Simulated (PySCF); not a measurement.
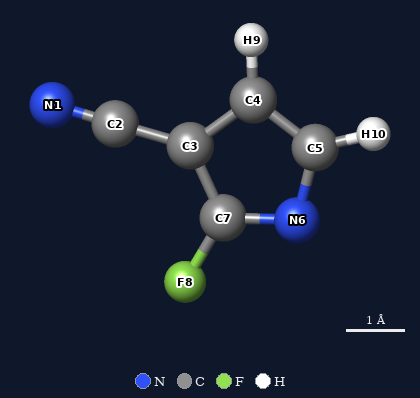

The structure as given in the input (ball-and-stick view, seen at a tilt; atoms are numbered from 1 in the order of the input).

Run report: C₅H₂FN₂ (charge −1), NMR shielding calculation

System: C₅H₂FN₂, charge −1.
Method: GIAO PBE0/3-21G NMR shielding, non-relativistic, gas phase (PySCF 2.14.0).

The geometry comes from this level: GFN2-xTB. Figures and captions count atoms from 1; the log counts them from 0 in places.

## Log
```
coarse grid: 9880 points
cycle   1  E = -398.3212116133  dE =  1.433e+00  |g| = 6.270e-01  |ddm| = 4.216e+00
cycle   2  E = -398.1719339728  dE =  1.493e-01  |g| = 1.064e+00  |ddm| = 2.052e+00
cycle   3  E = -398.3987176549  dE = -2.268e-01  |g| = 2.142e-01  |ddm| = 1.375e+00
cycle   4  E = -398.4081145156  dE = -9.397e-03  |g| = 6.312e-02  |ddm| = 2.697e-01
cycle   5  E = -398.4089086130  dE = -7.941e-04  |g| = 1.916e-02  |ddm| = 8.823e-02
cycle   6  E = -398.4089941079  dE = -8.549e-05  |g| = 5.153e-03  |ddm| = 2.772e-02
cycle   7  E = -398.4089993890  dE = -5.281e-06  |g| = 1.597e-03  |ddm| = 7.098e-03
final grid: 100376 points
cycle   8  E = -398.4424493833  dE = -3.224e-05  |g| = 5.774e-03  |ddm| = 1.927e-02
cycle   9  E = -398.4424466659  dE =  2.717e-06  |g| = 7.214e-03  |ddm| = 1.634e-02
cycle  10  E = -398.4424564621  dE = -9.796e-06  |g| = 1.007e-03  |ddm| = 9.848e-03
cycle  11  E = -398.4424566386  dE = -1.765e-07  |g| = 4.471e-04  |ddm| = 1.643e-03
cycle  12  E = -398.4424566813  dE = -4.272e-08  |g| = 1.081e-04  |ddm| = 5.980e-04
cycle  13  E = -398.4424566827  dE = -1.423e-09  |g| = 7.227e-05  |ddm| = 1.671e-04
cycle  14  E = -398.4424566840  dE = -1.221e-09  |g| = 4.346e-06  |ddm| = 8.664e-05
cycle  15  E = -398.4424566840  dE = -2.046e-12  |g| = 3.303e-06  |ddm| = 8.726e-06
```

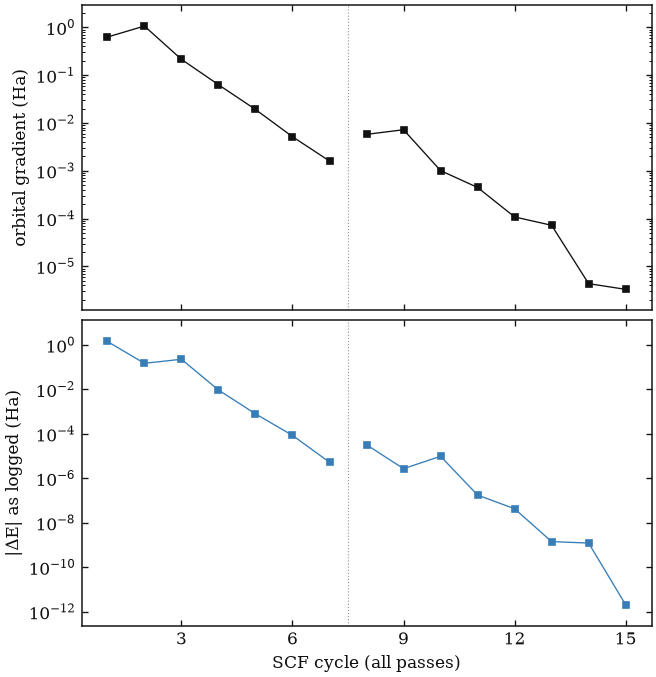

Convergence of the self-consistent field: orbital gradient and size of the energy change against the SCF cycle. The dotted line marks the change from a coarse to the final integration grid. The first 7 cycles use a coarse grid, the final grid takes over at cycle 8, and the field converges after 15 cycles in all.

```
converged SCF energy = -398.4424566840

GIAO shielding tensors (ppm)
atom      isotropic    diamagn.    paramagn.     s11        s22        s33       span
  0 N       26.159     350.973    -324.813   -121.324    -25.475    225.278    346.602
  1 C       98.491     247.519    -149.028      0.034     10.409    285.029    284.995
  2 C      146.172     251.745    -105.573    122.349    136.677    179.490     57.141
  3 C      113.737     249.225    -135.488     54.059    116.462    170.690    116.631
  4 C      105.709     253.331    -147.621     50.743    107.969    158.416    107.673
  5 N       44.314     339.027    -294.713   -142.919     39.470    236.391    379.310
  6 C       63.332     242.718    -179.386     13.858     85.964     90.175     76.317
  7 F      334.507     468.687    -134.179    234.406    368.342    400.774    166.367
  8 H       27.734      30.819      -3.085     25.537     27.405     30.259      4.721
  9 H       27.635      31.229      -3.593     25.080     26.258     31.568      6.488
```

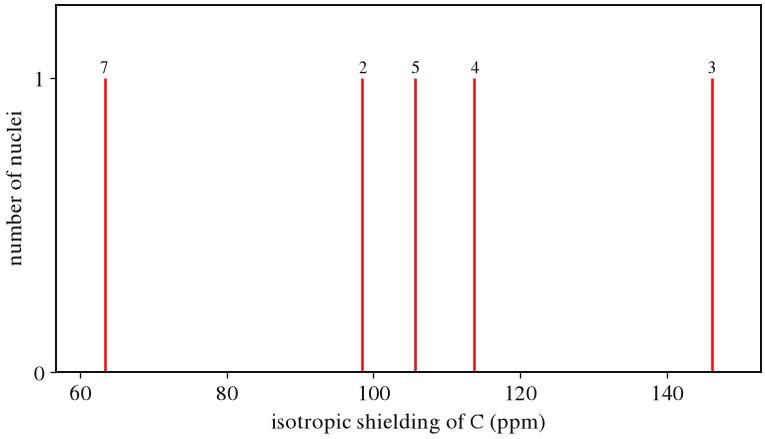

Isotropic shieldings of the carbon nuclei in this fixed geometry, labelled by atom number; shielding grows to the right, so chemical shift grows to the left. The least shielded is C7 (63.3 ppm), the most shielded C3 (146.2 ppm).

This output came from the following input.

## Input
```
{"job": {"kind": "nmr", "xc": "PBE0", "basis": "3-21G", "pop": false}, "charge": -1, "multiplicity": 1}
N      3.088457    -0.571702     0.435401
C      1.969508    -0.330595     0.259391
C      0.632252    -0.056144     0.058070
C     -0.487359    -0.895084     0.328324
C     -1.594905    -0.172816    -0.033903
N     -1.276331     1.060812    -0.514972
C      0.039981     1.109061    -0.452169
F      0.715794     2.221404    -0.861080
H     -0.447616    -1.891938     0.735689
H     -2.630899    -0.468343     0.022722
```

The first line tells a small driver script what to run in PySCF; the rest is the geometry in Å.

Launched with:
```bash
OMP_NUM_THREADS=1 python <driver script> task.json out
```

## Results in brief

| quantity | value |
| --- | --- |
| outcome | converged |
| total energy | −398.442457 hartree |
| HOMO | −0.89 eV |
| LUMO | 5.53 eV |
| isotropic shielding, N | 26.2 to 44.3 ppm |
| isotropic shielding, C | 63.3 to 146.2 ppm |
| isotropic shielding, F | 334.5 ppm |
| isotropic shielding, H | 27.6 to 27.7 ppm |
| hardware | 1 CPU thread, shared host |
| wall time | 13 s |
| peak memory | 0.82 GiB |

Settings chosen away from the usual ones: PBE0/3-21G.
